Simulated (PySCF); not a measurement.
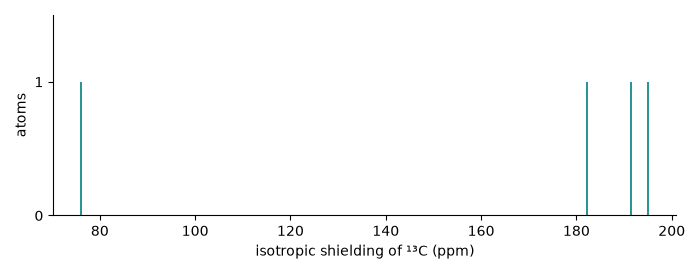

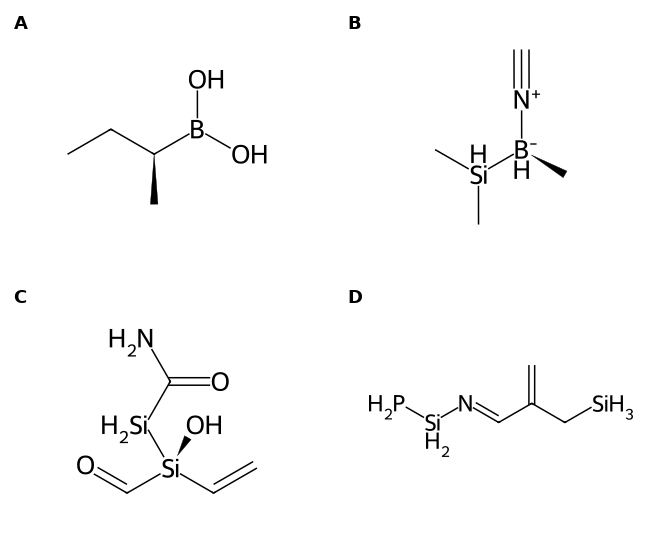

The sticks are computed shieldings of one of the molecules, for one fixed geometry (GFN2-xTB) with near-equal lines merged to their mean. Low shielding means a high chemical shift. Method: GIAO PBE0/pcSseg-1 NMR shielding, non-relativistic, gas phase (PySCF 2.14.0).

**Which molecule gives this pattern?**

B, `C#[N+][B@@H-](C)[SiH](C)C`. Its 4 C atoms give lines at 76.2, 182.3, 191.5, 195.0 ppm.

The geometry is semi-empirical. Around B, P, Si such bond lengths and angles can be off by a tenth of an ångström or more and by several degrees, and values that hang on the shape move with them.

Timing: 4 timed runs behind this (PBE0/pcSseg-1 NMR shielding; inputs of 18 to 20 atoms) took 41 s to 2.4 min of wall time each, on one thread of Arm Neoverse N1. The hosts were shared with other jobs, which can slow a run.
